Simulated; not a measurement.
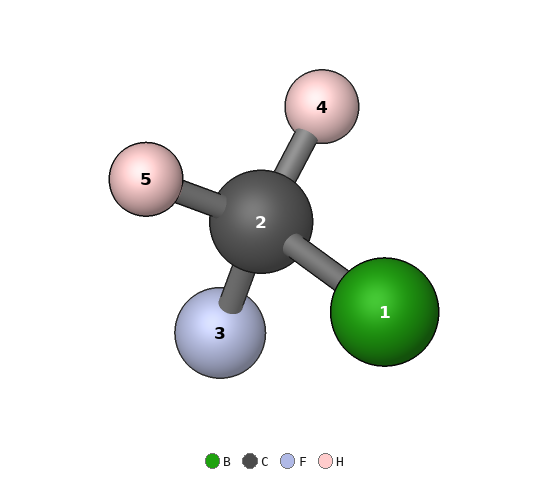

Computed geometry: PBE-D4/def2-SVP optimisation. No frequency run is at hand to confirm it as a minimum.

What are the angles B1–C2–F3, B1–C2–H4, F3–C2–H4, H4–C2–H5?

```json
{"angle": "B1–C2–F3", "degrees": "108.8"}
{"angle": "B1–C2–H4", "degrees": "109.9"}
{"angle": "F3–C2–H4", "degrees": "110.8"}
{"angle": "H4–C2–H5", "degrees": "106.7"}
```

Cost: the run behind this (5 atoms in its input) took 6.5 s on 2 threads of Arm Neoverse V1. The host was shared, so the time is rough. The program was a development build.
